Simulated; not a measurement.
**BH2Cl2F: molecular dynamics (part 1 of 5)**

BH2Cl2F, computed with RKS PBE/def2-SVP.

It belongs to a series of runs on one base structure; here: dynamics from the highest image of the converged band.

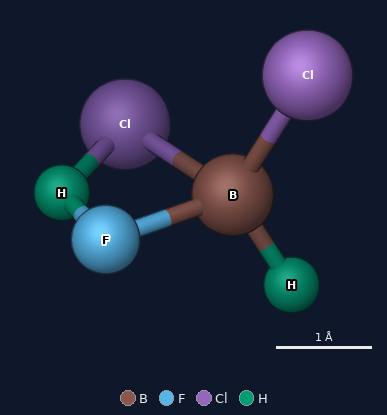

*The input geometry (ball-and-stick view, seen at a tilt).*

Bond lengths as drawn: B–Cl 1.77 to 2.03 Å, B–F 1.57 Å, B–H 1.21 Å, Cl–H 1.58 Å and F–H 1.17 Å.

The input
```yaml
crystal:
  periodic: [false, false, false]
  atoms:
    - { symbol: B, position_ang: [0.099966, 0.255741, 0.001422] }
    - { symbol: F, position_ang: [0.118798, -0.14539, 1.521758] }
    - { symbol: Cl, position_ang: [1.52836, -0.368032, -0.832671] }
    - { symbol: H, position_ang: [-1.003537, 0.104897, -0.460791] }
    - { symbol: Cl, position_ang: [0.301314, 2.182885, 0.596113] }
    - { symbol: H, position_ang: [0.236099, 1.007899, 1.650769] }
basis:
  gaussian: { orbitals: def2-SVP }
hamiltonian:
  xc: pbe
md:
  timestep: 0.5
  n_steps: 200
  ensemble: nve
  temperature: 100.0
  initial_velocities: maxwell_boltzmann
  seed: 7321
```

Launch command:
```bash
dft run input.yaml --threads 1 --pin off --max-ram 2048MiB --backend cpu --events-out ev --progress --plain --runs-dir out
```

What the program printed
```
Engine: dft, aarch64-unknown-linux-gnu
Functional definition: PBE
  parameter kappa = 0.804
  parameter beta = 0.06672455060314922
  exchange = pbe_x(kappa = kappa, mu = beta*pi^2/3)
  correlation = pbe_c(beta = beta)
808 factors; their error is unknown
mean field evaluation 1: about -28447.0026 eV, gradient 2.3e1 eV
mean field evaluation 2: about -28445.4649 eV, gradient 3.9e1 eV
mean field evaluation 4: about -28448.2084 eV, gradient 1.8e0 eV
mean field evaluation 8: about -28448.2181 eV, gradient 2.8e-2 eV
mean field evaluation 16: about -28448.1764 eV, gradient 4.6e-5 eV
mean field -28448.17636170 eV, -1045.4511984259 hartree, gradient 4.6e-5 eV, S^2 0.000000; 0 other end points of the search recorded, 0 dependent functions left out
the calculation of the forces begins
reference -28448.17638681 eV, -1045.4511993489 hartree; 25, 25 occupied and 49, 49 virtual orbitals, 808 factors
md step     0: t =     0.00 fs  T =   100.0 K  F+E_penalty+E_count = -28448.17636170 eV  E_kin = 0.051704 eV  conserved = -28448.12465770 eV  (24 SCF iters)
these checks for a lower state are left out or cut short: starts, cluster_reference, orbital_swaps, neighbouring_geometries, increment
808 factors; their error is unknown
mean field -28448.17543766 eV, -1045.4511644681 hartree, gradient 8.6e-6 eV, S^2 0.000000; 0 other end points of the search recorded, 0 dependent functions left out
the calculation of the forces begins
reference -28448.17546275 eV, -1045.4511653902 hartree; 25, 25 occupied and 49, 49 virtual orbitals, 808 factors
md step     1: t =     0.50 fs  T =    98.2 K  F+E_penalty+E_count = -28448.17543766 eV  E_kin = 0.050787 eV  conserved = -28448.12465110 eV  (28 SCF iters)
[... from here on the SCF iterations and repeated set-up lines of each step are left out, up to the last step ...]
md step     2: t =     1.00 fs  T =    93.1 K  F+E_penalty+E_count = -28448.17278468 eV  E_kin = 0.048158 eV  conserved = -28448.12462669 eV  (28 SCF iters)
md step     3: t =     1.50 fs  T =    85.5 K  F+E_penalty+E_count = -28448.16879993 eV  E_kin = 0.044211 eV  conserved = -28448.12458847 eV  (28 SCF iters)
md step     4: t =     2.00 fs  T =    76.5 K  F+E_penalty+E_count = -28448.16409474 eV  E_kin = 0.039550 eV  conserved = -28448.12454473 eV  (28 SCF iters)
md step     5: t =     2.50 fs  T =    67.4 K  F+E_penalty+E_count = -28448.15936333 eV  E_kin = 0.034858 eV  conserved = -28448.12450551 eV  (28 SCF iters)
md step     6: t =     3.00 fs  T =    59.5 K  F+E_penalty+E_count = -28448.15522596 eV  E_kin = 0.030746 eV  conserved = -28448.12447965 eV  (28 SCF iters)
md step     7: t =     3.50 fs  T =    53.4 K  F+E_penalty+E_count = -28448.15209224 eV  E_kin = 0.027620 eV  conserved = -28448.12447176 eV  (28 SCF iters)
md step     8: t =     4.00 fs  T =    49.5 K  F+E_penalty+E_count = -28448.15008833 eV  E_kin = 0.025607 eV  conserved = -28448.12448124 eV  (28 SCF iters)
md step     9: t =     4.50 fs  T =    47.5 K  F+E_penalty+E_count = -28448.14906783 eV  E_kin = 0.024565 eV  conserved = -28448.12450242 eV  (28 SCF iters)
md step    10: t =     5.00 fs  T =    46.7 K  F+E_penalty+E_count = -28448.14869811 eV  E_kin = 0.024171 eV  conserved = -28448.12452722 eV  (28 SCF iters)
md step    11: t =     5.50 fs  T =    46.5 K  F+E_penalty+E_count = -28448.14858572 eV  E_kin = 0.024038 eV  conserved = -28448.12454789 eV  (28 SCF iters)
md step    12: t =     6.00 fs  T =    46.1 K  F+E_penalty+E_count = -28448.14839772 eV  E_kin = 0.023838 eV  conserved = -28448.12455928 eV  (28 SCF iters)
md step    13: t =     6.50 fs  T =    45.2 K  F+E_penalty+E_count = -28448.14794414 eV  E_kin = 0.023384 eV  conserved = -28448.12455971 eV  (28 SCF iters)
md step    14: t =     7.00 fs  T =    43.8 K  F+E_penalty+E_count = -28448.14720651 eV  E_kin = 0.022656 eV  conserved = -28448.12455080 eV  (28 SCF iters)
md step    15: t =     7.50 fs  T =    42.1 K  F+E_penalty+E_count = -28448.14631561 eV  E_kin = 0.021780 eV  conserved = -28448.12453596 eV  (28 SCF iters)
md step    16: t =     8.00 fs  T =    40.6 K  F+E_penalty+E_count = -28448.14549603 eV  E_kin = 0.020976 eV  conserved = -28448.12451974 eV  (28 SCF iters)
md step    17: t =     8.50 fs  T =    39.6 K  F+E_penalty+E_count = -28448.14499523 eV  E_kin = 0.020489 eV  conserved = -28448.12450636 eV  (25 SCF iters)
md step    18: t =     9.00 fs  T =    39.7 K  F+E_penalty+E_count = -28448.14501605 eV  E_kin = 0.020517 eV  conserved = -28448.12449908 eV  (28 SCF iters)
md step    19: t =     9.50 fs  T =    40.9 K  F+E_penalty+E_count = -28448.14566467 eV  E_kin = 0.021165 eV  conserved = -28448.12450010 eV  (28 SCF iters)
md step    20: t =    10.00 fs  T =    43.3 K  F+E_penalty+E_count = -28448.14691958 eV  E_kin = 0.022411 eV  conserved = -28448.12450884 eV  (28 SCF iters)
md step    21: t =    10.50 fs  T =    46.6 K  F+E_penalty+E_count = -28448.14863086 eV  E_kin = 0.024107 eV  conserved = -28448.12452410 eV  (28 SCF iters)
md step    22: t =    11.00 fs  T =    50.3 K  F+E_penalty+E_count = -28448.15054314 eV  E_kin = 0.026000 eV  conserved = -28448.12454322 eV  (28 SCF iters)
md step    23: t =    11.50 fs  T =    53.7 K  F+E_penalty+E_count = -28448.15234424 eV  E_kin = 0.027782 eV  conserved = -28448.12456180 eV  (28 SCF iters)
md step    24: t =    12.00 fs  T =    56.4 K  F+E_penalty+E_count = -28448.15373399 eV  E_kin = 0.029159 eV  conserved = -28448.12457512 eV  (28 SCF iters)
md step    25: t =    12.50 fs  T =    57.9 K  F+E_penalty+E_count = -28448.15449982 eV  E_kin = 0.029921 eV  conserved = -28448.12457888 eV  (28 SCF iters)
md step    26: t =    13.00 fs  T =    58.0 K  F+E_penalty+E_count = -28448.15458417 eV  E_kin = 0.030014 eV  conserved = -28448.12457052 eV  (28 SCF iters)
md step    27: t =    13.50 fs  T =    57.2 K  F+E_penalty+E_count = -28448.15412336 eV  E_kin = 0.029573 eV  conserved = -28448.12455036 eV  (27 SCF iters)
md step    28: t =    14.00 fs  T =    55.9 K  F+E_penalty+E_count = -28448.15344010 eV  E_kin = 0.028918 eV  conserved = -28448.12452235 eV  (27 SCF iters)
md step    29: t =    14.50 fs  T =    55.1 K  F+E_penalty+E_count = -28448.15298047 eV  E_kin = 0.028487 eV  conserved = -28448.12449347 eV  (27 SCF iters)
md step    30: t =    15.00 fs  T =    55.6 K  F+E_penalty+E_count = -28448.15320385 eV  E_kin = 0.028732 eV  conserved = -28448.12447208 eV  (28 SCF iters)
md step    31: t =    15.50 fs  T =    58.0 K  F+E_penalty+E_count = -28448.15445296 eV  E_kin = 0.029988 eV  conserved = -28448.12446545 eV  (27 SCF iters)
md step    32: t =    16.00 fs  T =    62.6 K  F+E_penalty+E_count = -28448.15684358 eV  E_kin = 0.032367 eV  conserved = -28448.12447665 eV  (27 SCF iters)
md step    33: t =    16.50 fs  T =    69.1 K  F+E_penalty+E_count = -28448.16021479 eV  E_kin = 0.035711 eV  conserved = -28448.12450385 eV  (27 SCF iters)
md step    34: t =    17.00 fs  T =    76.6 K  F+E_penalty+E_count = -28448.16415834 eV  E_kin = 0.039618 eV  conserved = -28448.12454045 eV  (27 SCF iters)
md step    35: t =    17.50 fs  T =    84.2 K  F+E_penalty+E_count = -28448.16812160 eV  E_kin = 0.043544 eV  conserved = -28448.12457723 eV  (27 SCF iters)
md step    36: t =    18.00 fs  T =    90.8 K  F+E_penalty+E_count = -28448.17155160 eV  E_kin = 0.046947 eV  conserved = -28448.12460487 eV  (25 SCF iters)
md step    37: t =    18.50 fs  T =    95.6 K  F+E_penalty+E_count = -28448.17403879 eV  E_kin = 0.049422 eV  conserved = -28448.12461706 eV  (27 SCF iters)
md step    38: t =    19.00 fs  T =    98.3 K  F+E_penalty+E_count = -28448.17541993 eV  E_kin = 0.050809 eV  conserved = -28448.12461059 eV  (27 SCF iters)
md step    39: t =    19.50 fs  T =    99.1 K  F+E_penalty+E_count = -28448.17582362 eV  E_kin = 0.051237 eV  conserved = -28448.12458686 eV  (27 SCF iters)
md step    40: t =    20.00 fs  T =    98.8 K  F+E_penalty+E_count = -28448.17565106 eV  E_kin = 0.051101 eV  conserved = -28448.12455028 eV  (27 SCF iters)
md step    41: t =    20.50 fs  T =    98.6 K  F+E_penalty+E_count = -28448.17550573 eV  E_kin = 0.050998 eV  conserved = -28448.12450740 eV  (27 SCF iters)
md step    42: t =    21.00 fs  T =    99.8 K  F+E_penalty+E_count = -28448.17608867 eV  E_kin = 0.051623 eV  conserved = -28448.12446568 eV  (27 SCF iters)
md step    43: t =    21.50 fs  T =   103.8 K  F+E_penalty+E_count = -28448.17807822 eV  E_kin = 0.053646 eV  conserved = -28448.12443247 eV  (27 SCF iters)
md step    44: t =    22.00 fs  T =   111.4 K  F+E_penalty+E_count = -28448.18201264 eV  E_kin = 0.057599 eV  conserved = -28448.12441388 eV  (27 SCF iters)
md step    45: t =    22.50 fs  T =   123.4 K  F+E_penalty+E_count = -28448.18819295 eV  E_kin = 0.063779 eV  conserved = -28448.12441383 eV  (27 SCF iters)
md step    46: t =    23.00 fs  T =   139.6 K  F+E_penalty+E_count = -28448.19662218 eV  E_kin = 0.072189 eV  conserved = -28448.12443312 eV  (27 SCF iters)
md step    47: t =    23.50 fs  T =   159.6 K  F+E_penalty+E_count = -28448.20699444 eV  E_kin = 0.082525 eV  conserved = -28448.12446902 eV  (26 SCF iters)
md step    48: t =    24.00 fs  T =   182.2 K  F+E_penalty+E_count = -28448.21874083 eV  E_kin = 0.094226 eV  conserved = -28448.12451526 eV  (26 SCF iters)
md step    49: t =    24.50 fs  T =   206.1 K  F+E_penalty+E_count = -28448.23112953 eV  E_kin = 0.106566 eV  conserved = -28448.12456313 eV  (26 SCF iters)
md step    50: t =    25.00 fs  T =   229.8 K  F+E_penalty+E_count = -28448.24340427 eV  E_kin = 0.118801 eV  conserved = -28448.12460305 eV  (27 SCF iters)
md step    51: t =    25.50 fs  T =   252.0 K  F+E_penalty+E_count = -28448.25493485 eV  E_kin = 0.130308 eV  conserved = -28448.12462680 eV  (27 SCF iters)
md step    52: t =    26.00 fs  T =   272.2 K  F+E_penalty+E_count = -28448.26534618 eV  E_kin = 0.140717 eV  conserved = -28448.12462960 eV  (27 SCF iters)
md step    53: t =    26.50 fs  T =   290.1 K  F+E_penalty+E_count = -28448.27459357 eV  E_kin = 0.149982 eV  conserved = -28448.12461115 eV  (27 SCF iters)
md step    54: t =    27.00 fs  T =   306.3 K  F+E_penalty+E_count = -28448.28296460 eV  E_kin = 0.158388 eV  conserved = -28448.12457640 eV  (27 SCF iters)
md step    55: t =    27.50 fs  T =   322.0 K  F+E_penalty+E_count = -28448.29100405 eV  E_kin = 0.166470 eV  conserved = -28448.12453397 eV  (25 SCF iters)
md step    56: t =    28.00 fs  T =   338.3 K  F+E_penalty+E_count = -28448.29938230 eV  E_kin = 0.174889 eV  conserved = -28448.12449326 eV  (26 SCF iters)
md step    57: t =    28.50 fs  T =   356.4 K  F+E_penalty+E_count = -28448.30874611 eV  E_kin = 0.184283 eV  conserved = -28448.12446269 eV  (26 SCF iters)
md step    58: t =    29.00 fs  T =   377.4 K  F+E_penalty+E_count = -28448.31958970 eV  E_kin = 0.195143 eV  conserved = -28448.12444710 eV  (26 SCF iters)
md step    59: t =    29.50 fs  T =   401.8 K  F+E_penalty+E_count = -28448.33217802 eV  E_kin = 0.207730 eV  conserved = -28448.12444774 eV  (26 SCF iters)
md step    60: t =    30.00 fs  T =   429.5 K  F+E_penalty+E_count = -28448.34652752 eV  E_kin = 0.222065 eV  conserved = -28448.12446297 eV  (26 SCF iters)
md step    61: t =    30.50 fs  T =   460.2 K  F+E_penalty+E_count = -28448.36243026 eV  E_kin = 0.237940 eV  conserved = -28448.12449035 eV  (24 SCF iters)
md step    62: t =    31.00 fs  T =   493.1 K  F+E_penalty+E_count = -28448.37949459 eV  E_kin = 0.254967 eV  conserved = -28448.12452773 eV  (24 SCF iters)
md step    63: t =    31.50 fs  T =   527.3 K  F+E_penalty+E_count = -28448.39718289 eV  E_kin = 0.272610 eV  conserved = -28448.12457289 eV  (24 SCF iters)
md step    64: t =    32.00 fs  T =   561.3 K  F+E_penalty+E_count = -28448.41484831 eV  E_kin = 0.290224 eV  conserved = -28448.12462450 eV  (24 SCF iters)
md step    65: t =    32.50 fs  T =   594.0 K  F+E_penalty+E_count = -28448.43178069 eV  E_kin = 0.307105 eV  conserved = -28448.12467594 eV  (24 SCF iters)
md step    66: t =    33.00 fs  T =   623.9 K  F+E_penalty+E_count = -28448.44730434 eV  E_kin = 0.322587 eV  conserved = -28448.12471709 eV  (24 SCF iters)
md step    67: t =    33.50 fs  T =   650.2 K  F+E_penalty+E_count = -28448.46093406 eV  E_kin = 0.336200 eV  conserved = -28448.12473373 eV  (24 SCF iters)
md step    68: t =    34.00 fs  T =   672.8 K  F+E_penalty+E_count = -28448.47257794 eV  E_kin = 0.347864 eV  conserved = -28448.12471370 eV  (24 SCF iters)
md step    69: t =    34.50 fs  T =   692.5 K  F+E_penalty+E_count = -28448.48270761 eV  E_kin = 0.358054 eV  conserved = -28448.12465350 eV  (24 SCF iters)
md step    70: t =    35.00 fs  T =   711.4 K  F+E_penalty+E_count = -28448.49238430 eV  E_kin = 0.367818 eV  conserved = -28448.12456652 eV  (24 SCF iters)
md step    71: t =    35.50 fs  T =   732.1 K  F+E_penalty+E_count = -28448.50303412 eV  E_kin = 0.378550 eV  conserved = -28448.12448389 eV  (24 SCF iters)
md step    72: t =    36.00 fs  T =   757.2 K  F+E_penalty+E_count = -28448.51597081 eV  E_kin = 0.391527 eV  conserved = -28448.12444380 eV  (24 SCF iters)
md step    73: t =    36.50 fs  T =   787.9 K  F+E_penalty+E_count = -28448.53182551 eV  E_kin = 0.407353 eV  conserved = -28448.12447285 eV  (24 SCF iters)
md step    74: t =    37.00 fs  T =   823.1 K  F+E_penalty+E_count = -28448.55015969 eV  E_kin = 0.425589 eV  conserved = -28448.12457034 eV  (23 SCF iters)
md step    75: t =    37.50 fs  T =   860.3 K  F+E_penalty+E_count = -28448.56949541 eV  E_kin = 0.444790 eV  conserved = -28448.12470511 eV  (24 SCF iters)
md step    76: t =    38.00 fs  T =   895.4 K  F+E_penalty+E_count = -28448.58779567 eV  E_kin = 0.462966 eV  conserved = -28448.12482979 eV  (25 SCF iters)
md step    77: t =    38.50 fs  T =   925.0 K  F+E_penalty+E_count = -28448.60318575 eV  E_kin = 0.478283 eV  conserved = -28448.12490230 eV  (24 SCF iters)
md step    78: t =    39.00 fs  T =   947.1 K  F+E_penalty+E_count = -28448.61459732 eV  E_kin = 0.489695 eV  conserved = -28448.12490188 eV  (24 SCF iters)
md step    79: t =    39.50 fs  T =   961.7 K  F+E_penalty+E_count = -28448.62209118 eV  E_kin = 0.497258 eV  conserved = -28448.12483356 eV  (24 SCF iters)
md step    80: t =    40.00 fs  T =   971.0 K  F+E_penalty+E_count = -28448.62678817 eV  E_kin = 0.502067 eV  conserved = -28448.12472121 eV  (24 SCF iters)
md step    81: t =    40.50 fs  T =   978.5 K  F+E_penalty+E_count = -28448.63050069 eV  E_kin = 0.505903 eV  conserved = -28448.12459738 eV  (24 SCF iters)
md step    82: t =    41.00 fs  T =   987.8 K  F+E_penalty+E_count = -28448.63522695 eV  E_kin = 0.510735 eV  conserved = -28448.12449203 eV  (24 SCF iters)
md step    83: t =    41.50 fs  T =  1002.3 K  F+E_penalty+E_count = -28448.64267043 eV  E_kin = 0.518243 eV  conserved = -28448.12442723 eV  (24 SCF iters)
md step    84: t =    42.00 fs  T =  1024.0 K  F+E_penalty+E_count = -28448.65388749 eV  E_kin = 0.529474 eV  conserved = -28448.12441327 eV  (24 SCF iters)
md step    85: t =    42.50 fs  T =  1053.4 K  F+E_penalty+E_count = -28448.66911306 eV  E_kin = 0.544664 eV  conserved = -28448.12444943 eV  (24 SCF iters)
md step    86: t =    43.00 fs  T =  1089.3 K  F+E_penalty+E_count = -28448.68775941 eV  E_kin = 0.563233 eV  conserved = -28448.12452690 eV  (23 SCF iters)
md step    87: t =    43.50 fs  T =  1129.4 K  F+E_penalty+E_count = -28448.70855418 eV  E_kin = 0.583923 eV  conserved = -28448.12463118 eV  (24 SCF iters)
md step    88: t =    44.00 fs  T =  1170.2 K  F+E_penalty+E_count = -28448.72977848 eV  E_kin = 0.605035 eV  conserved = -28448.12474306 eV  (24 SCF iters)
md step    89: t =    44.50 fs  T =  1208.3 K  F+E_penalty+E_count = -28448.74957606 eV  E_kin = 0.624736 eV  conserved = -28448.12484054 eV  (24 SCF iters)
md step    90: t =    45.00 fs  T =  1240.5 K  F+E_penalty+E_count = -28448.76630671 eV  E_kin = 0.641405 eV  conserved = -28448.12490144 eV  (24 SCF iters)
md step    91: t =    45.50 fs  T =  1264.9 K  F+E_penalty+E_count = -28448.77890555 eV  E_kin = 0.653999 eV  conserved = -28448.12490671 eV  (24 SCF iters)
md step    92: t =    46.00 fs  T =  1281.0 K  F+E_penalty+E_count = -28448.78718030 eV  E_kin = 0.662333 eV  conserved = -28448.12484777 eV  (24 SCF iters)
md step    93: t =    46.50 fs  T =  1290.4 K  F+E_penalty+E_count = -28448.79193580 eV  E_kin = 0.667201 eV  conserved = -28448.12473470 eV  (24 SCF iters)
md step    94: t =    47.00 fs  T =  1296.2 K  F+E_penalty+E_count = -28448.79481162 eV  E_kin = 0.670212 eV  conserved = -28448.12459916 eV  (24 SCF iters)
md step    95: t =    47.50 fs  T =  1302.2 K  F+E_penalty+E_count = -28448.79779488 eV  E_kin = 0.673308 eV  conserved = -28448.12448719 eV  (24 SCF iters)
md step    96: t =    48.00 fs  T =  1311.5 K  F+E_penalty+E_count = -28448.80252450 eV  E_kin = 0.678083 eV  conserved = -28448.12444117 eV  (24 SCF iters)
md step    97: t =    48.50 fs  T =  1325.2 K  F+E_penalty+E_count = -28448.80965768 eV  E_kin = 0.685178 eV  conserved = -28448.12447931 eV  (25 SCF iters)
md step    98: t =    49.00 fs  T =  1342.3 K  F+E_penalty+E_count = -28448.81859889 eV  E_kin = 0.694013 eV  conserved = -28448.12458586 eV  (24 SCF iters)
md step    99: t =    49.50 fs  T =  1359.7 K  F+E_penalty+E_count = -28448.82773484 eV  E_kin = 0.703016 eV  conserved = -28448.12471863 eV  (24 SCF iters)
md step   100: t =    50.00 fs  T =  1373.7 K  F+E_penalty+E_count = -28448.83506569 eV  E_kin = 0.710237 eV  conserved = -28448.12482906 eV  (24 SCF iters)
md step   101: t =    50.50 fs  T =  1381.1 K  F+E_penalty+E_count = -28448.83894011 eV  E_kin = 0.714059 eV  conserved = -28448.12488129 eV  (24 SCF iters)
md step   102: t =    51.00 fs  T =  1380.4 K  F+E_penalty+E_count = -28448.83860283 eV  E_kin = 0.713740 eV  conserved = -28448.12486312 eV  (24 SCF iters)
md step   103: t =    51.50 fs  T =  1372.5 K  F+E_penalty+E_count = -28448.83439495 eV  E_kin = 0.709612 eV  conserved = -28448.12478338 eV  (24 SCF iters)
md step   104: t =    52.00 fs  T =  1359.6 K  F+E_penalty+E_count = -28448.82762020 eV  E_kin = 0.702955 eV  conserved = -28448.12466560 eV  (24 SCF iters)
md step   105: t =    52.50 fs  T =  1345.4 K  F+E_penalty+E_count = -28448.82018036 eV  E_kin = 0.695642 eV  conserved = -28448.12453866 eV  (24 SCF iters)
md step   106: t =    53.00 fs  T =  1333.9 K  F+E_penalty+E_count = -28448.81411522 eV  E_kin = 0.689684 eV  conserved = -28448.12443102 eV  (24 SCF iters)
md step   107: t =    53.50 fs  T =  1328.3 K  F+E_penalty+E_count = -28448.81115382 eV  E_kin = 0.686789 eV  conserved = -28448.12436453 eV  (24 SCF iters)
md step   108: t =    54.00 fs  T =  1330.7 K  F+E_penalty+E_count = -28448.81236071 eV  E_kin = 0.688009 eV  conserved = -28448.12435220 eV  (24 SCF iters)
md step   109: t =    54.50 fs  T =  1341.3 K  F+E_penalty+E_count = -28448.81792618 eV  E_kin = 0.693530 eV  conserved = -28448.12439656 eV  (24 SCF iters)
md step   110: t =    55.00 fs  T =  1359.0 K  F+E_penalty+E_count = -28448.82712898 eV  E_kin = 0.702640 eV  conserved = -28448.12448889 eV  (24 SCF iters)
md step   111: t =    55.50 fs  T =  1380.7 K  F+E_penalty+E_count = -28448.83847900 eV  E_kin = 0.713868 eV  conserved = -28448.12461052 eV  (24 SCF iters)
md step   112: t =    56.00 fs  T =  1402.8 K  F+E_penalty+E_count = -28448.85002129 eV  E_kin = 0.725287 eV  conserved = -28448.12473476 eV  (25 SCF iters)
md step   113: t =    56.50 fs  T =  1421.4 K  F+E_penalty+E_count = -28448.85976308 eV  E_kin = 0.734932 eV  conserved = -28448.12483140 eV  (25 SCF iters)
md step   114: t =    57.00 fs  T =  1433.7 K  F+E_penalty+E_count = -28448.86615555 eV  E_kin = 0.741283 eV  conserved = -28448.12487262 eV  (25 SCF iters)
md step   115: t =    57.50 fs  T =  1438.4 K  F+E_penalty+E_count = -28448.86853099 eV  E_kin = 0.743690 eV  conserved = -28448.12484113 eV  (24 SCF iters)
md step   116: t =    58.00 fs  T =  1436.3 K  F+E_penalty+E_count = -28448.86736309 eV  E_kin = 0.742623 eV  conserved = -28448.12473959 eV  (24 SCF iters)
```

Run time: the PBE/def2-SVP dynamics run behind this (6 atoms in its input) took 4.8 min (wall time) on one thread of Arm Neoverse V2, with a peak memory of 0.1 GiB. The host was shared with other jobs. The program was a development build.
